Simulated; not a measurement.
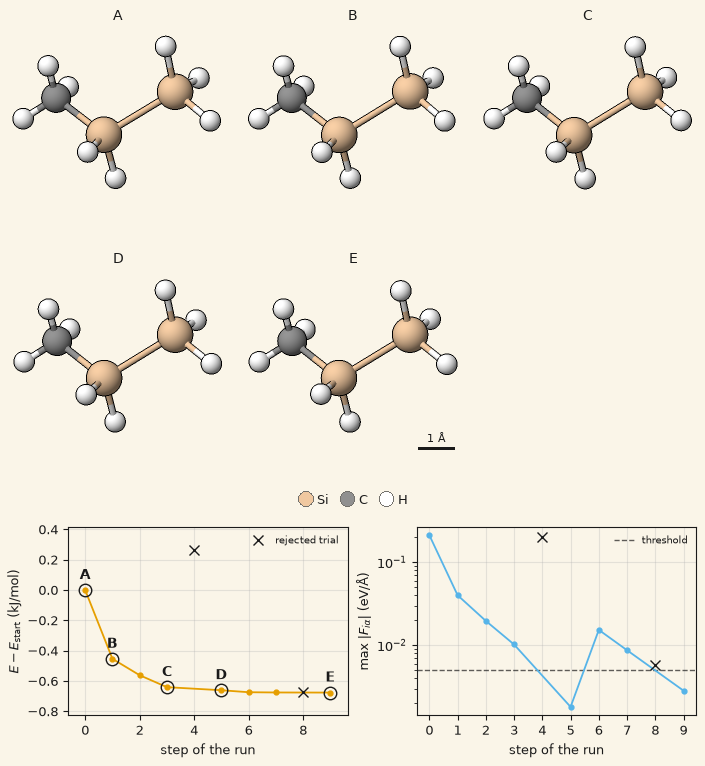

Frames of a relaxation of CH8Si2, marked on the history of the run. A ball-and-stick model, seen from a free direction.

Level of theory: RKS PBE0-D4/def2-TZVP.

Input file:
```yaml
crystal:
  periodic: [false, false, false]
  atoms:
    - {symbol: Si, position_ang: [-0.362586, -0.732355, -0.849132]}
    - {symbol: C, position_ang: [0.841445, -1.640699, 0.257530]}
    - {symbol: H, position_ang: [-0.410292, -1.355990, -2.203836]}
    - {symbol: H, position_ang: [-1.748374, -0.788617, -0.299767]}
    - {symbol: Si, position_ang: [0.212957, 1.516399, -1.169529]}
    - {symbol: H, position_ang: [0.828724, -1.196465, 1.254481]}
    - {symbol: H, position_ang: [1.855510, -1.586210, -0.144318]}
    - {symbol: H, position_ang: [0.564086, -2.694075, 0.340347]}
    - {symbol: H, position_ang: [0.113750, 2.308408, 0.093217]}
    - {symbol: H, position_ang: [1.613648, 1.646488, -1.656960]}
    - {symbol: H, position_ang: [-0.691382, 2.161644, -2.160380]}
basis:
  gaussian: {orbitals: def2-TZVP}
hamiltonian: {xc: pbe0, dispersion: d4}
relax: {f_tol: 0.005, max_steps: 200}
```

Command:
```bash
dft run in.yaml --threads 8 --pin off --events-out ev --progress --plain --max-ram 19148MiB
```

Question: Describe the path.

Answer: After 7 accepted moves (9 points after the start) the energy has fallen by 0.68 kJ/mol. The largest force component goes from 0.21 to 0.0028 eV/Å. The line search rejected the trial steps at points 4, 8 of the run, counted from 0. The forces were under the threshold at step 5 (counted from 0), but the run went on from there. The largest move after the best rigid fit is that of H9, 0.12 Å. Largest moves by element: H 0.12 Å, Si 0.04 Å, C 0.03 Å. Among the contacts that change: Si1–C2 1.871 → 1.877 Å. Among the angles between lasting bonds that change: H3–Si1–Si5 106.5° → 108.7°. From step 0 to 1: H9 moves most (0.04 Å), energy −0.45 kJ/mol. From step 1 to 3: H11 moves most (0.05 Å), energy −0.19 kJ/mol. From step 3 to 5: H11 moves most (0.02 Å), energy −0.02 kJ/mol. From step 5 to 9: H atoms move most (0.04 Å), energy −0.02 kJ/mol.

```csv
step,"E − E(0), kJ/mol","largest force component, eV/Å",note
0,0.00,0.2129,
1,-0.45,0.0402,
2,-0.56,0.0197,
3,-0.64,0.0102,
4,0.27,0.2015,rejected
5,-0.66,0.0018,
6,-0.67,0.0153,
7,-0.68,0.0087,
8,-0.68,0.0057,rejected
9,-0.68,0.0028,
```

The PBE0-D4/def2-TZVP relaxation behind this (11 atoms in its input) took 10 s of wall time on 8 threads of Arm Neoverse V1. The host was shared, and the program was a development build.
